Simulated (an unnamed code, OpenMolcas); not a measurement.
Exact exchange and the HOMO–LUMO gap of C2HF3

The species is C2HF3 (6 atoms), meant as a singlet with charge 0. As SMILES, `FC=C(F)F`. Geometry: relaxed at PBE0-D4/def2-TZVP.

The HOMO–LUMO gap y, in eV, basis def2-SVPD; a is the functional's share of exact exchange. Programs: unnamed code, OpenMolcas 26.06.

| functional | program | a | y (eV) |
| --- | --- | --- | --- |
| TPSS | OpenMolcas | 0 | 5.88 |
| r2SCAN | unnamed code | 0 | 6.19 |
| B3LYP | unnamed code | 0.2 | 7.58 |
| PBE0 | unnamed code | 0.25 | ? |
| BHLYP | unnamed code | 0.5 | 10.03 |

**Question.** Fit y = c + s·a to the known rows and predict PBE0.

**Answer.** 
1. Means of the 4 rows: a = 0.1750, y = 7.420.
2. Σ(Δa)² = 0.1675, Σ(Δa·Δy) = 1.337, so the slope is 1.337/0.1675 = 7.9821.
3. Intercept: 7.420 − (7.9821) × 0.1750 = 6.023. The largest residual of the fit is 0.17.
4. PBE0: 6.023 + (7.9821) × 0.25 = 8.02 eV.

The run gave 8.10 eV, so the prediction is off by -0.08 eV, within the largest residual. Exact exchange lowers occupied levels and raises empty ones. The rows mix families of semi-local functionals, which the line can't see.

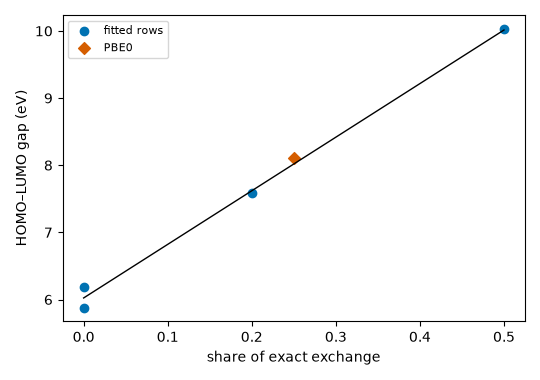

The fitted line, with the withheld row.

Wall times with 6 atoms in the input: unnamed code (4 runs), 9.3 to 29 s each. They ran on one thread of Arm Neoverse N1 or Arm Neoverse V1. The times give a sense of scale. The hosts were shared, and the unnamed code was a development build.
